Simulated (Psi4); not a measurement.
## Single-point calculation of C₄H₈

C₄H₈, multiplicity 3, computed with wB97X/def2-SVP, UKS (Psi4 1.11).

The geometry is that of the parent species in another charge or spin state. The geometry comes from this level: PBE0-D4/def2-TZVP.

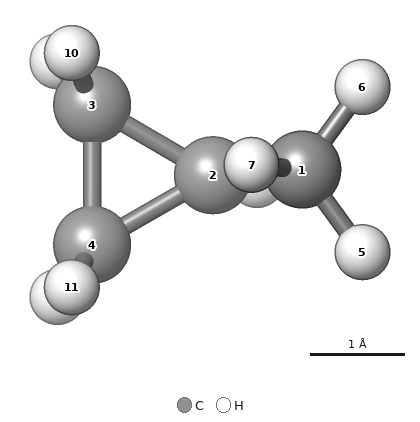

The input geometry (ball-and-stick view, seen at an oblique angle; atoms are numbered from 1 in the order of the input). Bond lengths as drawn: C–C 1.50 Å and C–H 1.08 to 1.09 Å.

Input file (calc.in):
```
memory 1.6 GB

molecule {
  0 3
  C     -0.930100     1.036200    -0.440400
  C     -0.402900    -0.134500     0.337700
  C      1.045700    -0.195600     0.710600
  C      0.495500    -1.131900    -0.325100
  H     -1.829400     0.769600    -1.002800
  H     -1.181000     1.872900     0.217600
  H     -0.184100     1.390700    -1.157200
  H     -1.092100    -0.541300     1.071500
  H      1.317400    -0.603500     1.676300
  H      1.683100     0.612900     0.371600
  H      0.763100    -0.952500    -1.360100
  H      0.391900    -2.178100    -0.065700
  symmetry c1
}

set {
  reference uks
  puream true
  e_convergence 1e-09
  d_convergence 1e-08
  scf_type pk
  dft_radial_points 99
  dft_spherical_points 590
  maxiter 200
}

result, w = energy("wb97x/def2-SVP", return_wfn=True)
```

Machine: 1 thread of Intel Xeon (Granite Rapids), 64 GiB of memory available, shared host.

Launch command:
```bash
psi4 -i calc.in -o calc.out -n 1
```

Output:
```
Psi4 1.11 release

   => Loading Basis Set <=

    Name: DEF2-SVP
    Role: ORBITAL
    Keyword: BASIS

         ---------------------------------------------------------
                                   SCF
                              UKS Reference
                        1 Threads,   1525 MiB Core
         ---------------------------------------------------------

  ==> Geometry <==

    Molecular point group: c1
    Full point group: C1

    Geometry (in Angstrom), charge = 0, multiplicity = 3:

       Center              X                  Y                   Z               Mass
    ------------   -----------------  -----------------  -----------------  -----------------
         C           -0.972307712939     1.120676981781    -0.496459710351    12.000000000000
         C           -0.445107712939    -0.050023018219     0.281640289649    12.000000000000
         C            1.003492287061    -0.111123018219     0.654540289649    12.000000000000
         C            0.453292287061    -1.047423018219    -0.381159710351    12.000000000000
         H           -1.871607712939     0.854076981781    -1.058859710351     1.007825032230
         H           -1.223207712939     1.957376981781     0.161540289649     1.007825032230
         H           -0.226307712939     1.475176981781    -1.213259710351     1.007825032230
         H           -1.134307712939    -0.456823018219     1.015440289649     1.007825032230
         H            1.275192287061    -0.519023018219     1.620240289649     1.007825032230
         H            1.640892287061     0.697376981781     0.315540289649     1.007825032230
         H            0.720892287061    -0.868023018219    -1.416159710351     1.007825032230
         H            0.349692287061    -2.093623018219    -0.121759710351     1.007825032230

  Running in c1 symmetry.

  Rotational constants: A =      0.52558  B =      0.21394  C =      0.18801 [cm^-1]
  Rotational constants: A =  15756.50620  B =   6413.84360  C =   5636.48135 [MHz]
  Nuclear repulsion =  124.789240527164395

  Charge       = 0
  Multiplicity = 3
  Electrons    = 32
  Nalpha       = 17
  Nbeta        = 15

  ==> Algorithm <==

  SCF Algorithm Type is PK.
  DIIS enabled.
  MOM disabled.
  Fractional occupation disabled.
  Guess Type is SAD.
  Energy threshold   = 1.00e-09
  Density threshold  = 1.00e-08
  Integral threshold = 1.00e-12

  ==> Primary Basis <==

  Basis Set: DEF2-SVP
    Blend: DEF2-SVP
    Number of shells: 48
    Number of basis functions: 96
    Number of Cartesian functions: 100
    Spherical Harmonics?: true
    Max angular momentum: 2

  ==> DFT Potential <==

   => LibXC <=

    Version 7.1.2

   => Composite Functional: WB97X <=

    wB97X Hyb-GGA Exchange-Correlation Functional

    Deriv               =              1
    GGA                 =           TRUE
    Meta                =          FALSE

    Exchange Hybrid     =           TRUE
    MP2 Hybrid          =          FALSE

   => Exchange-Correlation Functionals <=

    1.0000   wB97X range-separated functional

   => Exact (HF) Exchange <=

    0.8423            HF,LR [omega = 0.3000]
    0.1577               HF

   => LibXC Density Thresholds  <==

    XC_HYB_GGA_XC_WB97X:  1.00E-14

   => Molecular Quadrature <=

    Radial Scheme          =       TREUTLER
    Pruning Scheme         =           NONE
    Nuclear Scheme         =       TREUTLER

    Blocking Scheme        =         OCTREE
    BS radius alpha        =              1
    Pruning alpha          =              1
    Radial Points          =             99
    Spherical Points       =            590
    Total Points           =         655364
    Total Blocks           =           4615
    Max Points             =            256
    Max Functions          =             96
    Weights Tolerance      =       1.00E-15

  ==> Integral Setup <==

  Using in-core PK algorithm.
   Calculation information:
      Number of atoms:                  12
      Number of AO shells:              48
      Number of primitives:             88
      Number of atomic orbitals:       100
      Number of basis functions:        96

      Integral cutoff                 1.00e-12
      Number of threads:                 1

  Performing in-core PK
  Using 32524488 doubles for integral storage.
  We computed 680933 shell quartets total.
  Whereas there are 692076 unique shell quartets.

  Computing range-separated integrals for PK
  We computed 680933 wK shell quartets total.
  Whereas there are 692076 wK unique shell quartets.

  ==> DiskJK: Disk-Based J/K Matrices <==

    J tasked:                  Yes
    K tasked:                  Yes
    wK tasked:                 Yes
    Omega:               3.000E-01
    Memory [MiB]:              648
    Schwarz Cutoff:          1E-12

  Cached 25.0% of DFT collocation blocks in 0.395 [GiB].

  Minimum eigenvalue in the overlap matrix is 1.8474902281E-03.
  Reciprocal condition number of the overlap matrix is 2.7646963173E-04.
    Using symmetric orthogonalization.

  ==> Pre-Iterations <==

  SCF Guess: Superposition of Atomic Densities via on-the-fly atomic UHF (no occupation information).

   -------------------------
    Irrep   Nso     Nmo
   -------------------------
     A         96      96
   -------------------------
    Total      96      96
   -------------------------

  ==> Iterations <==

                        Total Energy        Delta E     RMS |[F,P]|

   @UKS iter SAD:  -156.71576791406386   -1.56716e+02   0.00000e+00
   @UKS iter   1:  -156.50351595104274    2.12252e-01   5.93005e-03 ADIIS/DIIS
   @UKS iter   2:  -156.59844248719125   -9.49265e-02   4.77838e-03 ADIIS/DIIS
   @UKS iter   3:  -156.70631236155418   -1.07870e-01   5.49882e-04 ADIIS/DIIS
   @UKS iter   4:  -156.70926519000844   -2.95283e-03   3.06810e-04 ADIIS/DIIS
   @UKS iter   5:  -156.71044592445554   -1.18073e-03   1.02268e-04 ADIIS/DIIS
   @UKS iter   6:  -156.71081413067461   -3.68206e-04   4.81052e-05 DIIS
   @UKS iter   7:  -156.71093045011719   -1.16319e-04   2.10136e-05 DIIS
   @UKS iter   8:  -156.71095239046062   -2.19403e-05   1.34744e-05 DIIS
   @UKS iter   9:  -156.71096286651505   -1.04761e-05   6.27024e-06 DIIS
[... 34 lines of further cycles ...]
   @UKS iter  44:  -156.71096800910905   -8.22465e-09   2.94324e-08 DIIS
   @UKS iter  45:  -156.71096801121678   -2.10773e-09   1.47287e-08 DIIS
   @UKS iter  46:  -156.71096801247012   -1.25334e-09   1.95794e-08 DIIS
   @UKS iter  47:  -156.71096801293064   -4.60517e-10   1.05405e-08 DIIS
   @UKS iter  48:  -156.71096801293123   -5.96856e-13   1.19298e-08 DIIS
   @UKS iter  49:  -156.71096801295022   -1.89857e-11   1.07599e-08 DIIS
   @UKS iter  50:  -156.71096801296068   -1.04592e-11   1.13959e-08 DIIS
   @UKS iter  51:  -156.71096801291756    4.31157e-11   1.39212e-08 DIIS
   @UKS iter  52:  -156.71096801300797   -9.04095e-11   1.03360e-08 DIIS
   @UKS iter  53:  -156.71096801307445   -6.64784e-11   8.97859e-09 DIIS
  Energy and wave function converged.

  ==> Post-Iterations <==

   Electrons on quadrature grid:
      Nalpha   =   17.0000007519 ; deviation = 7.519e-07
      Nbeta    =   15.0000008872 ; deviation = 8.872e-07
      Ntotal   =   32.0000016391 ; deviation = 1.639e-06

   @Spin Contamination Metric:   7.929900322E-03
   @S^2 Expected:                2.000000000E+00
   @S^2 Observed:                2.007929900E+00
   @S   Expected:                1.000000000E+00
   @S   Observed:                1.000000000E+00

    Orbital Energies [Eh]
    ---------------------

    Alpha Occupied:

       1A    -10.300531     2A    -10.275258     3A    -10.262719
       4A    -10.261916     5A     -1.026725     6A     -0.848222
       7A     -0.733101     8A     -0.704178     9A     -0.624782
      10A     -0.579378    11A     -0.544431    12A     -0.508027
      13A     -0.469761    14A     -0.468711    15A     -0.438851
      16A     -0.422149    17A     -0.031778

    Alpha Virtual:

      18A      0.149879    19A      0.163589    20A      0.190191
      21A      0.210790    22A      0.228335    23A      0.228939
      24A      0.235032    25A      0.278266    26A      0.316271
      27A      0.338858    28A      0.380311    29A      0.473286
      30A      0.506589    31A      0.511999    32A      0.564439
      33A      0.594203    34A      0.604058    35A      0.665066
      36A      0.685905    37A      0.711134    38A      0.733283
      39A      0.742928    40A      0.753601    41A      0.781748
      42A      0.783311    43A      0.787328    44A      0.791879
      45A      0.803022    46A      0.815286    47A      0.817993
      48A      0.839176    49A      0.903777    50A      0.945566
      51A      1.013962    52A      1.023753    53A      1.326264
      54A      1.411950    55A      1.422958    56A      1.545579
      57A      1.608939    58A      1.613898    59A      1.645689
      60A      1.707103    61A      1.711880    62A      1.772631
      63A      1.827070    64A      1.840663    65A      1.872631
      66A      1.885205    67A      1.891092    68A      1.894461
      69A      1.919194    70A      1.978321    71A      1.990761
      72A      2.025016    73A      2.085418    74A      2.121838
      75A      2.188783    76A      2.189203    77A      2.267740
      78A      2.315902    79A      2.360327    80A      2.398051
      81A      2.399121    82A      2.540237    83A      2.564257
      84A      2.598269    85A      2.678726    86A      2.726647
      87A      2.753064    88A      2.831297    89A      2.905662
      90A      2.915569    91A      3.042517    92A      3.058788
      93A      3.082946    94A      3.100727    95A      3.202753
      96A      3.238365

    Beta Occupied:

       1A    -10.291753     2A    -10.275732     3A    -10.257115
       4A    -10.256376     5A     -0.990781     6A     -0.838739
       7A     -0.689292     8A     -0.671868     9A     -0.606987
      10A     -0.560282    11A     -0.514148    12A     -0.502671
      13A     -0.460541    14A     -0.456224    15A     -0.374540

    Beta Virtual:

      16A     -0.103828    17A      0.154080    18A      0.165615
      19A      0.193232    20A      0.216850    21A      0.223870
      22A      0.237328    23A      0.239864    24A      0.277581
      25A      0.283376    26A      0.326342    27A      0.354981
      28A      0.390923    29A      0.474235    30A      0.508827
      31A      0.524819    32A      0.566524    33A      0.603259
      34A      0.620074    35A      0.702871    36A      0.717258
      37A      0.727660    38A      0.750967    39A      0.761464
      40A      0.763722    41A      0.786935    42A      0.796669
      43A      0.797737    44A      0.800208    45A      0.813993
      46A      0.827285    47A      0.830400    48A      0.845549
      49A      0.914809    50A      0.953936    51A      1.018382
      52A      1.035402    53A      1.340349    54A      1.419312
      55A      1.437038    56A      1.572899    57A      1.631375
      58A      1.631506    59A      1.650822    60A      1.728867
      61A      1.734107    62A      1.784670    63A      1.832631
      64A      1.850653    65A      1.878261    66A      1.889552
      67A      1.897938    68A      1.904555    69A      1.929159
      70A      1.987159    71A      1.998558    72A      2.029646
      73A      2.101821    74A      2.139502    75A      2.222492
      76A      2.225607    77A      2.296147    78A      2.337302
      79A      2.377807    80A      2.411723    81A      2.419500
      82A      2.548775    83A      2.579776    84A      2.615888
      85A      2.708465    86A      2.738426    87A      2.772445
      88A      2.838480    89A      2.915590    90A      2.964002
      91A      3.055646    92A      3.066878    93A      3.095806
      94A      3.105420    95A      3.216468    96A      3.251679

    Final Occupation by Irrep:
              A
    DOCC [    15 ]
    SOCC [     2 ]
    NA   [    17 ]
    NB   [    15 ]

  @UKS Final Energy:  -156.71096801307445

   => Energetics <=

    Nuclear Repulsion Energy =            124.7892405271643952
    One-Electron Energy =                -455.7523792443710136
    Two-Electron Energy =                 190.9988217628537939
    DFT Exchange-Correlation Energy =     -16.7466510587216213
    Empirical Dispersion Energy =           0.0000000000000000
    VV10 Nonlocal Energy =                  0.0000000000000000
    Total Energy =                       -156.7109680130744493

  UHF NO Occupations:
  HONO-2 :   15  A 1.9984266
  HONO-1 :   16  A 1.0000000
  HONO-0 :   17  A 1.0000000
  LUNO+0 :   18  A 0.0015734
  LUNO+1 :   19  A 0.0009271
  LUNO+2 :   20  A 0.0003926
  LUNO+3 :   21  A 0.0003060

Computation Completed

Properties will be evaluated at   0.000000,   0.000000,   0.000000 [a0]

Properties computed using the SCF density matrix

 Multipole Moments:

 ------------------------------------------------------------------------------------
     Multipole            Electronic (a.u.)      Nuclear  (a.u.)        Total (a.u.)
 ------------------------------------------------------------------------------------

 L = 1.  Multiply by 2.5417464519 to convert [e a0] to [Debye]
 Dipole X            :          0.1659752           -0.4394498           -0.2734746
 Dipole Y            :         -0.8466310            0.9810767            0.1344457
 Dipole Z            :          0.6812940           -0.6536765            0.0276175
 Magnitude           :                                                    0.3059848

 ------------------------------------------------------------------------------------

	total time  =        122 seconds =       2.03 minutes

    Psi4 run time: 0:02:02.09
```

Summary:

- outcome: converged
- total energy: −156.710968 hartree
- basis functions: 96
- ⟨S²⟩: 2.008
- dipole moment: 0.78 D
- wall time: 2.1 min
- peak memory: 0.91 GiB
